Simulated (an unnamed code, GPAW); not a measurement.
# Ballistic transport through octane-1,8-dithiol between two Au chains, from relaxation to T(E), part 2 of 4

How well does octane-1,8-dithiol between two Au chains conduct once its atoms have relaxed, and how much do cheaper levels lose?

GPAW 26.7.0 and the unnamed code; unnamed-code plane waves; relaxation of the junction with the lead ends held; PAW set soft_1 (the session's first sound run).

So far: The starting structure; Relaxation.

## Step 2: Relaxation (continued)

Step by step (22 of 29):

| step | energy less that of the first step (eV) | largest force component (eV/Å) |
| --- | --- | --- |
| 1 | 0.0000 | 3.4655 |
| 2 | -1.1940 | 1.1750 |
| 4 | -1.5266 | 0.1822 |
| 5 | -1.6525 | 0.2108 |
| 6 | -1.7865 | 0.2648 |
| 8 | -2.0452 | 0.2625 |
| 9 | -2.1424 | 0.2428 |
| 10 | -2.2126 | 0.1897 |
| 12 | -2.3019 | 0.2899 |
| 13 | -2.3397 | 0.0816 |
| 14 | -2.3660 | 0.1474 |
| 16 | -2.4071 | 0.2675 |
| 17 | -2.4282 | 0.2355 |
| 18 | -2.4490 | 0.1993 |
| 20 | -2.4818 | 0.2087 |
| 21 | -2.4985 | 0.0780 |
| 22 | -2.5100 | 0.0913 |
| 24 | -2.5217 | 0.0850 |
| 25 | -2.5259 | 0.0630 |
| 26 | -2.5282 | 0.0505 |
| 28 | -2.5301 | 0.0178 |
| 29 | -2.5301 | 0.0179 |

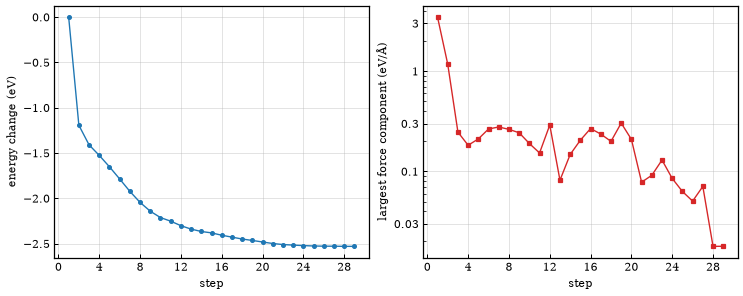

Energy and largest force along the relaxation.

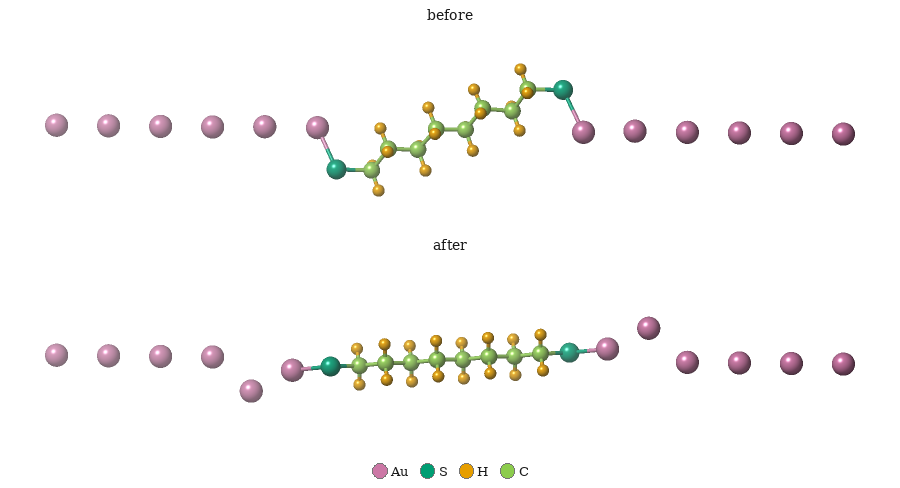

The structure before and after the relaxation, drawn at the same scale.

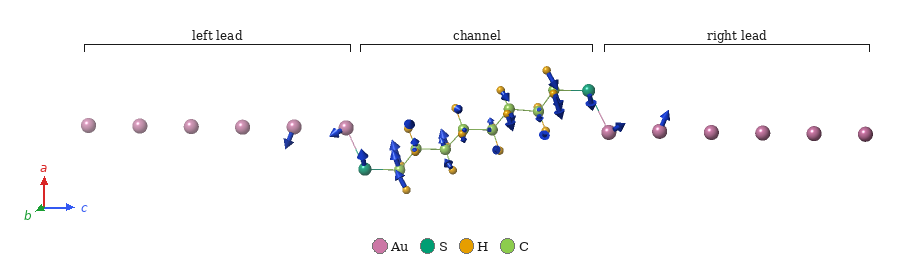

Displacements in the relaxation, scaled; the longest in the cell stands for 2.63 Å.

The atoms that moved most (Å):

| atom | dx | dy | dz | length |
| --- | --- | --- | --- | --- |
| H31 | -2.408 | -0.850 | 0.650 | 2.635 |
| H8 | 2.367 | 0.740 | -0.667 | 2.568 |
| H29 | -1.718 | 0.315 | 1.048 | 2.037 |
| H10 | 1.757 | -0.218 | -0.992 | 2.029 |
| S32 | -1.698 | -1.010 | 0.166 | 1.983 |
| S7 | 1.703 | 0.957 | -0.155 | 1.959 |
| C9 | 1.740 | 0.446 | -0.544 | 1.877 |
| C30 | -1.714 | -0.394 | 0.577 | 1.851 |

The relaxed structure:

```cif
data_structure
_symmetry_space_group_name_H-M 'P 1'
_symmetry_Int_Tables_number 1
_cell_length_a 12.5801
_cell_length_b 9.5988
_cell_length_c 41.9338
_cell_angle_alpha 90.000
_cell_angle_beta 90.000
_cell_angle_gamma 90.000
_cell_volume 5063.65
loop_
_atom_site_label
_atom_site_type_symbol
_atom_site_fract_x
_atom_site_fract_y
_atom_site_fract_z
_atom_site_occupancy
Au1 Au 0.50000 0.50000 0.03100 1
Au2 Au 0.50000 0.50000 0.09300 1
Au3 Au 0.50000 0.50000 0.15501 1
Au4 Au 0.50000 0.50000 0.21701 1
Au5 Au 0.36778 0.50635 0.26329 1
Au6 Au 0.45628 0.58626 0.31508 1
S7 S 0.47804 0.67790 0.36370 1
H8 H 0.53638 0.46121 0.38776 1
C9 C 0.47423 0.53773 0.39336 1
H10 H 0.39686 0.48513 0.39149 1
H11 H 0.56660 0.65536 0.42744 1
C12 C 0.48978 0.60037 0.42662 1
H13 H 0.42812 0.67978 0.43081 1
H14 H 0.54698 0.41087 0.44890 1
C15 C 0.48582 0.49100 0.45327 1
H16 H 0.40866 0.43643 0.45249 1
H17 H 0.57951 0.60823 0.48721 1
C18 C 0.50218 0.55400 0.48652 1
H19 H 0.44138 0.63486 0.49070 1
H20 H 0.55850 0.36581 0.50933 1
C21 C 0.49769 0.44667 0.51351 1
H22 H 0.42036 0.39243 0.51282 1
H23 H 0.59117 0.56439 0.54752 1
C24 C 0.51406 0.50969 0.54675 1
H25 H 0.45283 0.58973 0.55113 1
H26 H 0.57204 0.32105 0.56920 1
C27 C 0.51028 0.40032 0.57340 1
H28 H 0.43353 0.34515 0.57259 1
H29 H 0.60303 0.51596 0.60851 1
C30 C 0.52580 0.46299 0.60666 1
H31 H 0.46347 0.53921 0.61229 1
S32 S 0.52250 0.32281 0.63632 1
Au33 Au 0.54404 0.41445 0.68496 1
Au34 Au 0.63231 0.49521 0.73672 1
Au35 Au 0.50000 0.50000 0.78299 1
Au36 Au 0.50000 0.50000 0.84499 1
Au37 Au 0.50000 0.50000 0.90700 1
Au38 Au 0.50000 0.50000 0.96900 1
```

Numbers from this step:

```yaml
free_energy: -161867.8190 eV
smearing_term_ts: 0.4859 eV
symmetry_operations: 1
```

The relaxation lowered the energy of the cell by 2.53 eV.

## Step 3: Plane waves, PBE

A plane-wave run comes first: its basis does not favour the atoms, so it serves as the reference for the orbital bases.

This step: unnamed-code plane waves; Landauer transmission by layers, zero bias; PAW set soft_1 (unnamed code).

File input.yaml:

```yaml
crystal:
  lattice:
    - [12.5800846122, 0.0, 0.0]
    - [0.0, 9.598779823, 0.0]
    - [0.0, 0.0, 41.9337706378]
  atoms:
    - { symbol: Au, position: [0.5, 0.5, 0.0310012665] }
    - { symbol: Au, position: [0.5, 0.5, 0.0930037996] }
    - { symbol: Au, position: [0.5, 0.5, 0.1550063326] }
    - { symbol: Au, position: [0.5, 0.5, 0.2170088657] }
    - { symbol: Au, position: [0.3677800324, 0.5063490611, 0.2632927459] }
    - { symbol: Au, position: [0.4562750035, 0.586261958, 0.3150838086] }
    - { symbol: S, position: [0.4780445274, 0.6778977641, 0.3637020428] }
    - { symbol: H, position: [0.536379323, 0.4612084704, 0.3877600649] }
    - { symbol: C, position: [0.4742347132, 0.5377252537, 0.3933649992] }
    - { symbol: H, position: [0.3968635513, 0.4851311814, 0.3914863647] }
    - { symbol: H, position: [0.5666040187, 0.6553588683, 0.4274424773] }
    - { symbol: C, position: [0.4897806392, 0.6003665585, 0.4266249723] }
    - { symbol: H, position: [0.4281211032, 0.6797771976, 0.4308140888] }
    - { symbol: H, position: [0.5469848048, 0.4108678683, 0.4489033755] }
    - { symbol: C, position: [0.485818543, 0.4909972904, 0.453266684] }
    - { symbol: H, position: [0.408659001, 0.436434527, 0.4524860162] }
    - { symbol: H, position: [0.5795099824, 0.608233612, 0.4872094392] }
    - { symbol: C, position: [0.5021763222, 0.5540015438, 0.4865154426] }
    - { symbol: H, position: [0.4413769058, 0.6348642919, 0.4906954843] }
    - { symbol: H, position: [0.5584957603, 0.3658142367, 0.5093271402] }
    - { symbol: C, position: [0.4976929881, 0.4466723622, 0.51350721] }
    - { symbol: H, position: [0.4203629534, 0.3924323343, 0.5128150871] }
    - { symbol: H, position: [0.5911697102, 0.5643875519, 0.5475173123] }
    - { symbol: C, position: [0.5140605581, 0.5096942479, 0.5467535855] }
    - { symbol: H, position: [0.4528291915, 0.5897280808, 0.5511296959] }
    - { symbol: H, position: [0.572037996, 0.3210485011, 0.5691981183] }
    - { symbol: C, position: [0.5102800887, 0.4003221133, 0.5733977123] }
    - { symbol: H, position: [0.433530231, 0.3451495175, 0.5725948936] }
    - { symbol: H, position: [0.6030301067, 0.5159555714, 0.608505132] }
    - { symbol: C, position: [0.5257994693, 0.4629916622, 0.6066582528] }
    - { symbol: H, position: [0.4634679439, 0.5392080189, 0.6122885461] }
    - { symbol: S, position: [0.5225017953, 0.3228105888, 0.6363219555] }
    - { symbol: Au, position: [0.5440403162, 0.4144470956, 0.6849601312] }
    - { symbol: Au, position: [0.6323126998, 0.4952120353, 0.7367175726] }
    - { symbol: Au, position: [0.5, 0.5, 0.7829911343] }
    - { symbol: Au, position: [0.5, 0.5, 0.8449936674] }
    - { symbol: Au, position: [0.5, 0.5, 0.9069962004] }
    - { symbol: Au, position: [0.5, 0.5, 0.9689987335] }
kpoints:
  mp_grid: { grid: [1, 1, 2] }
hamiltonian:
  xc: pbe
  pseudopotentials: { kind: paw, paw: { folder: soft_1 } }
scf:
  occupations: { method: fermi_dirac, width: 0.1 }
output:
  transmission:
    leads: [[0, 1]]
    e_range: [-2, 2]
    de: 0.025
    kmesh: [1, 1]
    reduced_basis: true
  write_potential: true
  write_density: true
  volumetric_format: npy
```

The run is started by

```
$ dft run input.yaml --threads 4 --pin off --max-ram 8192MiB --backend cpu --events-out ev --progress --plain --runs-dir out
```

Numbers of over 12 decimals in the logs are rounded to 6 here.

Output:

```text
[...]
Crystal: 38 atoms, lattice volume = 5063.648 Å³
Basis set: ecut = 420 eV, 98819 PW (Γ)
Bands: 182, of which v1, the nominal top of the filled ones, is band 144 counted from 1 (143 counted from 0)
Symmetry: 1 space group operations
[...]
k-points: 2
[...]
SCF iter   1: F=—  HF=-161884.073201 eV  |F-HF|=—  |Δ(HF+E_count)|=         —  Δρ=2.84e-2  dr2=5.48e1  ethr=3.10e-3  ⟨swp⟩=8.0  Hψ=1699  notcnv=0  defer=44
[...]
SCF iter  16: F=-161867.818718 eV  HF=-161867.818718 eV  |F-HF|=1.08e-7  |Δ(HF+E_count)|=   1.07e-7  Δρ=5.00e-7  dr2=1.85e-8  ethr=3.47e-11  ⟨swp⟩=24.5  Hψ=2448  notcnv=0
SCF 1 converged in 16 iterations: F = -161867.818718 eV  dr2 = 1.85e-8
[...]
transmission: 7 of 62 steps passed
transmission: 13 of 62 steps passed
[...]
transmission: 62 of 62 steps passed
WARN: The output density's exchange-correlation potential varies sharply where the density is thin. Do not read a vacuum level from v_tot or v_xc, or from such a field of the output density. On a cell that repeats whose density bears no net charge and no dipole along the vacuum's axis use v_es (v_loc + v_h of the components); under efield.dipole_correction with no amplitude use v_es + v_field, which holds any externa [...]
SCF converged after 16 iterations
Free energy (F): -161867.818718 eV
[...]
Internal energy: -161867.332831 eV  (E = F + TS)
E sigma→0 (E₀):  -161867.575775 eV
Entropy (-TS):   -0.485887 eV (-12.786 meV/atom)
Fermi energy:    -4.465786 eV
[...]
--- Band table (eV) ---
  k-point 0: bands = [... 140 lower, -4.7084, -4.6924, -4.6829, -4.6266, -4.4643, -4.0184, -3.1907, -2.0501, ... 34 higher]
  k-point 1: bands = [... 140 lower, -4.7084, -4.6923, -4.6829, -4.6261, -4.4618, -4.0216, -3.1888, -2.0530, ... 34 higher]
--- Transmission ---
  basis      : 1055 plane waves across, 62 finite elements along
  points     : 1, standing for a mesh of 1 x 1
  filling    : by the input's occupations and mesh, since the crystals that have channels conduct as metals do. If one of these is a semiconductor, that mesh has misplaced its level
  energies   : 161 from -2.000000 to 2.000000 eV about the Fermi level, 0.025000 eV apart; the leads are filled to 0.000000 eV, and channels, transmission and decay are at 0.000000 eV
  crystal 0  : Au1, at the sites [0, 1], period 2.6000 Å, over 20.80 Å; its Hamiltonian steps by up to 32.7 meV: too much for a lead, lay more layers or, if its atoms are ordered, name the step of that order
    offset         : up to 0.0000 Å between an atom of the period and one for which it stands
    filled         : 96.2 meV over the level at which it is neutral
    channels       : 1.000000e0 a spin
    conductance    : 6.6037e13 S/m² at 300 K; may be off by some 0.0 % by where its bands' edges are placed, 71.1 % from the distance to neutral
  junction   : crystal 0 to crystal 0, 0.70 to 40.03 Å
    transmission   : 1.740253e-4 a spin
    conductance    : 1.0297e10 S/m² at 300 K (1.0298e10 on every other energy)
    error estimate : 0.0 % from the energy spacing and 0.0 % from band edges of the leads and from resonances (wavevectors taken as independent; lower de), 26.4 % from the steps of its leads' Hamiltonians or their offsets (lay more layers), 51.4 % from the distance to neutral
    resistance     : 9.7098e1 Ω µm² beyond half of each lead's own
```

The job ended after 4.1 h (4 threads of Arm Neoverse V1, shared host; peak memory 6.3 GiB; 14 h of CPU time).

This step gave:

```yaml
free_energy: -161867.8187 eV
lead_level: 0 eV from the Fermi level
transmission_at_the_fermi_level_one_spin: 1.74e-4
open_channels_of_the_lead_at_the_fermi_level_one_spin: 1
step_of_the_potential_along_the_lead: 32.7 meV
offset_of_the_lead: 0 Å
filling_of_the_lead_less_its_bulk_value_in_size: 96.2 meV
conductance: 1.60e-4 G₀
```

One spin. The transmission, zone mean by energy, zero at the Fermi level:

| energy (eV) | transmission, zone mean |
| --- | --- |
| -2.000 | 0.559 |
| -1.800 | 3.5e-4 |
| -1.600 | 0.253 |
| -1.575 | 0.422 |
| -1.400 | 0.00863 |
| -1.200 | 0.0391 |
| -1.150 | 0.121 |
| -1.000 | 0.00366 |
| -0.800 | 6.4e-4 |
| -0.600 | 2.6e-4 |
| -0.400 | 1.2e-4 |
| -0.200 | 3.2e-4 |
| 0.000 | 1.7e-4 |
| 0.200 | 1.4e-4 |
| 0.400 | 7.4e-5 |
| 0.600 | 4.0e-5 |
| 0.800 | 2.3e-5 |
| 1.000 | 1.5e-5 |
| 1.200 | 1.0e-5 |
| 1.400 | 7.6e-6 |
| 1.600 | 6.3e-6 |
| 1.800 | 5.7e-6 |
| 2.000 | 6.0e-6 |

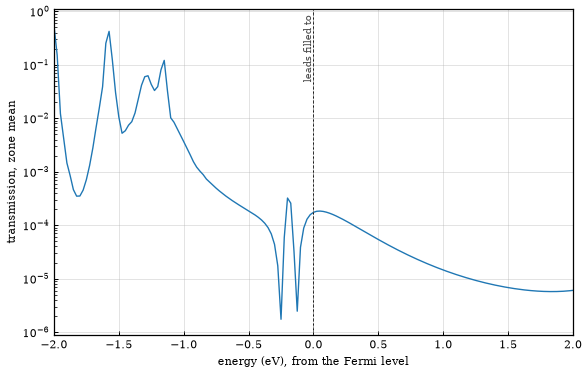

Transmission, zone mean, plotted against energy.

One spin. Open channels, zone mean against energy, zero at the Fermi level:

| energy (eV) | open channels, zone mean |
| --- | --- |
| -2.0000 | 3 |
| -1.7500 | 3 |
| -1.5000 | 3 |
| -1.2500 | 5 |
| -1.0000 | 6 |
| -0.7500 | 4 |
| -0.5000 | 4 |
| -0.2500 | 4 |
| 0.0000 | 1 |
| 0.2500 | 1 |
| 0.5000 | 1 |
| 0.7500 | 1 |
| 1.0000 | 1 |
| 1.2500 | 1 |
| 1.5000 | 1 |
| 1.7500 | 1 |
| 2.0000 | 1 |

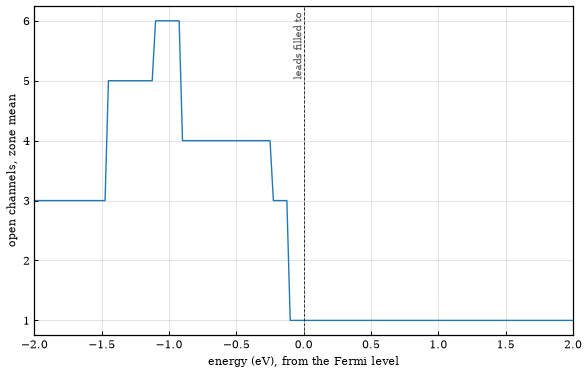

Open channels, zone mean, plotted against energy.

Crystal 0, spin -, k parallel (0, 0); distinct values, listed up to 1.5 1/Å. Table of Im kz of the slowest decaying states by energy, zero at the Fermi level:

| energy (eV) | decay 1 (Å⁻¹) | decay 2 (Å⁻¹) | decay 3 (Å⁻¹) | decay 4 (Å⁻¹) |
| --- | --- | --- | --- | --- |
| -2.000 | 0.623 | 0.712 | 0.712 | 1.42 |
| -1.500 | 0.227 | 0.227 | 0.420 | 1.37 |
| -1.000 | 1.33 | 1.35 | 1.36 | 1.44 |
| -0.500 | 0.587 | 0.587 | 1.28 | 1.31 |
| 0.000 | 0.120 | 0.120 | 0.250 | 0.787 |
| 0.500 | 0.262 | 0.262 | 0.437 | 0.905 |
| 1.000 | 0.326 | 0.326 | 0.549 | 0.986 |
| 1.500 | 0.358 | 0.358 | 0.626 | 1.05 |
| 2.000 | 0.368 | 0.369 | 0.683 | 1.01 |

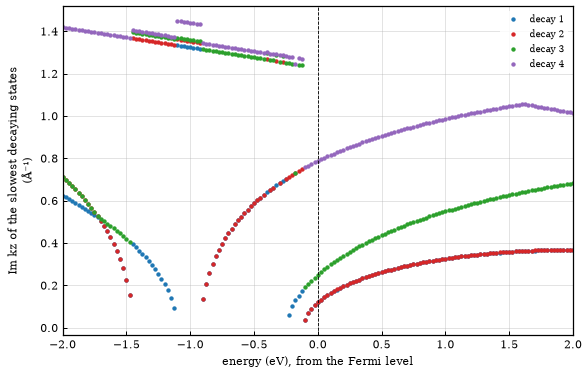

Im kz of the slowest decaying states against energy.

Crystal 0, spin -, k parallel (0, 0). Re kz of states that move upwards against energy, zero at the Fermi level:

| energy (eV) | channel 1 (Å⁻¹) | channel 2 (Å⁻¹) | channel 3 (Å⁻¹) | channel 4 (Å⁻¹) | channel 5 (Å⁻¹) | channel 6 (Å⁻¹) |
| --- | --- | --- | --- | --- | --- | --- |
| -2.000 | -0.695 | -0.695 | 0.643 | - | - | - |
| -1.500 | -0.541 | -0.541 | 0.715 | - | - | - |
| -1.000 | -0.398 | -0.398 | 0.222 | 0.805 | 0.906 | 0.906 |
| -0.500 | -0.244 | -0.244 | 0.522 | 0.956 | - | - |
| 0.000 | 0.673 | - | - | - | - | - |
| 0.500 | 0.764 | - | - | - | - | - |
| 1.000 | 0.829 | - | - | - | - | - |
| 1.500 | 0.883 | - | - | - | - | - |
| 2.000 | 0.931 | - | - | - | - | - |

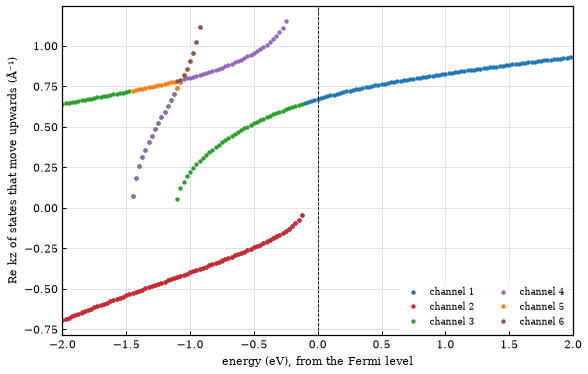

Re kz of states that move upwards, plotted against energy.

The electrostatic potential energy of an electron (with the applied field's), less the Fermi level, planar mean oscillates, so the rows of the table below give means over windows of 2.5 Å about each position, cut where the curve ends. Its first 14 maxima inside the range that stand out by 2 % of the span (Å: eV): 2.6: 6.07, 5.2: 6.00, 7.7: 5.85, 10.0: 5.25, 12.1: 5.31, 14.3: 5.27, 15.9: 4.62, 17.2: 4.91, 18.5: 4.45, 19.7: 4.80, 21.0: 4.44, 22.3: 4.80, 23.4: 4.44, 24.8: 4.91. Its first 14 minima: 1.3: 5.03, 3.9: 4.98, 6.6: 4.90, 9.2: 4.62, 11.1: 4.48, 13.2: 4.40, 15.4: 4.51, 16.5: 4.24, 17.9: 4.12, 18.9: 4.07, 20.5: 4.06, 21.4: 4.06, 23.0: 4.07, 24.0: 4.12.

The electrostatic potential energy of an electron (with the applied field's), less the Fermi level, planar mean by z; means over each step:

| z (Å) | electrostatic potential energy of an electron (with the applied field's), less the Fermi level, planar mean (eV) |
| --- | --- |
| 0.0 | 5.59 |
| 2.5 | 5.57 |
| 5.0 | 5.51 |
| 7.5 | 5.36 |
| 10.0 | 4.80 |
| 12.5 | 4.80 |
| 15.0 | 4.77 |
| 17.5 | 4.45 |
| 20.0 | 4.37 |
| 22.5 | 4.37 |
| 25.0 | 4.49 |
| 27.5 | 4.78 |
| 30.0 | 4.80 |
| 32.5 | 4.96 |
| 35.0 | 5.38 |
| 37.5 | 5.50 |
| 40.0 | 5.56 |

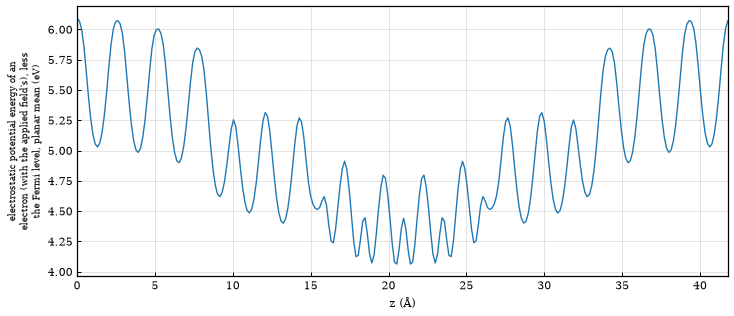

Electrostatic potential energy of an electron (with the applied field's), less the Fermi level, planar mean against z.

The valence density, planar mean oscillates, so the rows of the table below give means over windows of 2.5 Å about each position, cut where the curve ends. Its first 14 maxima inside the range that stand out by 2 % of the span (Å: e/Å³): 1.3: 0.143, 3.9: 0.143, 6.6: 0.142, 9.2: 0.141, 11.1: 0.144, 13.2: 0.143, 16.3: 0.0495, 18.1: 0.0494, 18.9: 0.0486, 20.5: 0.0489, 21.4: 0.0489, 23.0: 0.0486, 23.9: 0.0493, 25.6: 0.0494. Its first 14 minima: 2.6: 0.0102, 5.2: 0.0102, 7.9: 0.0105, 10.0: 0.0265, 12.1: 0.0188, 14.3: 0.0202, 17.2: 0.0243, 18.5: 0.0433, 19.7: 0.0250, 21.0: 0.0423, 22.3: 0.0250, 23.4: 0.0433, 24.8: 0.0243, 27.7: 0.0202.

The valence density, planar mean by z; means over each step:

| z (Å) | valence density, planar mean (e/Å³) |
| --- | --- |
| 0.0 | 0.0574 |
| 2.5 | 0.0575 |
| 5.0 | 0.0579 |
| 7.5 | 0.0587 |
| 10.0 | 0.0918 |
| 12.5 | 0.0755 |
| 15.0 | 0.0336 |
| 17.5 | 0.0391 |
| 20.0 | 0.0392 |
| 22.5 | 0.0394 |
| 25.0 | 0.0385 |
| 27.5 | 0.0494 |
| 30.0 | 0.0795 |
| 32.5 | 0.0742 |
| 35.0 | 0.0623 |
| 37.5 | 0.0617 |
| 40.0 | 0.0612 |

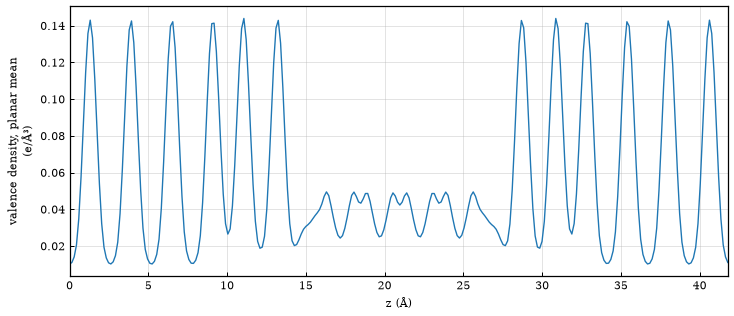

Valence density, planar mean against z.

The largest of the program's own error estimates on the conductance is 51 %. T at the Fermi level is 1.7e-4; the potential still steps by 32.7 meV from one lead period to the next, more than the program accepts for a lead, so the cell is too short for a firm reference, and the program's own error estimates apply.

[end of part 2 of 4]

[Logs are printed without paths, hosts, clocks, repeated set-up lines and the standing remarks that a program may print on its own settings, such as how far it seeks lower states.]

[Hosts, paths, dates, database ids (printed as entryN), source tags and the programs' standing remarks are cut or masked in the printed files.]
